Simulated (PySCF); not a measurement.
C7H12O (charge +1, doublet)

The calculation's input:

```
{"job": {"kind": "epr", "basis": "pcH-1"}, "charge": 1, "multiplicity": 2}
C     -3.031613     0.849563     0.560496
C     -2.145941     0.038769    -0.020029
C     -0.860747     0.484229    -0.621747
C      0.301288    -0.246284     0.068492
C      0.408763    -1.719654    -0.279653
C      1.611705     0.395483    -0.501526
C      2.621646     0.647199     0.569025
O      1.729540     0.613117    -1.658427
H     -2.818682     1.885811     0.774802
H     -4.021005     0.508627     0.823338
H     -2.347938    -1.023248    -0.099737
H     -0.820062     0.245899    -1.689917
H     -0.762808     1.566763    -0.519668
H      0.255823    -0.105178     1.150914
H      1.302128    -2.172261     0.147599
H      0.418948    -1.871865    -1.356840
H     -0.441444    -2.254878     0.145258
H      3.569997     0.913409     0.104072
H      2.746144    -0.221325     1.211911
H      2.279110     1.476502     1.188601
```

Launched as:

```sh
OMP_NUM_THREADS=1 python probes_run.py task.json out
```

Geometry: GFN2-xTB.

All numbers below come from UKS B3LYP, pcH-1 on C H O, non-relativistic, mean-field spin-orbit, GIAO in PySCF.

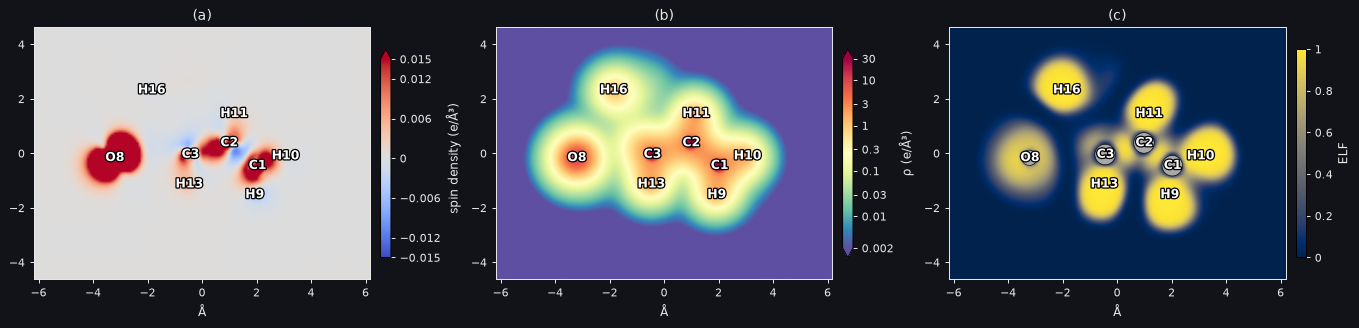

Figure 1. (a) spin density; (b) total electron density; (c) ELF on the plane of atoms C1, C2 and H11. Grey discs cover the atomic cores in the ELF map.

Q: Interpret the plot.

A: The section cuts through C, O and H sites. C–C (1.33 Å): ρ is about 2.3 e/Å³ halfway; the ELF peaks at about 0.95 between the atoms (a multiple bond). C–H (1.08 Å): ρ is about 2.1 e/Å³ halfway; the ELF climbs to about 1 towards the hydrogen, as it does in any bond to H: an ordinary covalent bond to hydrogen. C–C (1.49 Å): ρ at the midpoint is about 1.8 e/Å³; the ELF peaks at about 0.95 between the atoms: localised, covalent bonding. The ELF also peaks beside O8, away from the bonds: non-bonding electrons, paired or unpaired. The unpaired spin (1 electron) lies mostly on O8 (about 0.3), C1 (about 0.2), C4 (about 0.1) and C2 (about 0.1), in electrons by Hirshfeld's partition.

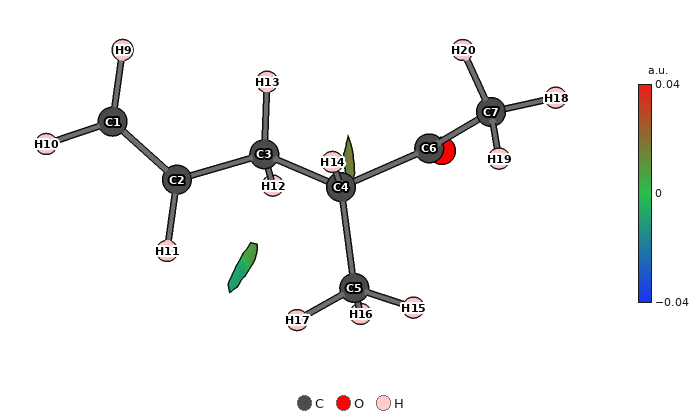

Figure 2. Non-covalent interaction (NCI) plot: the surface where the reduced density gradient is 0.5, for densities under 0.05 a.u., coloured by sign(λ₂)ρ; seen across its widest extent.

Q: Which non-covalent interactions does the plot reveal?

A: Between H11 and C2 on one side and H17 and C5 on the other: a weak contact, attractive (blue-green) on one side and crowded (olive to red) on the other; between O8 and C6 on one side and C3 and H12 on the other: a weak contact (green).

Cost: the PySCF run behind this (20 atoms in its input) took 1.7 min on one thread of Arm Neoverse V1, with a peak memory of 1.1 GiB. The host was shared with other jobs, which can slow a run.
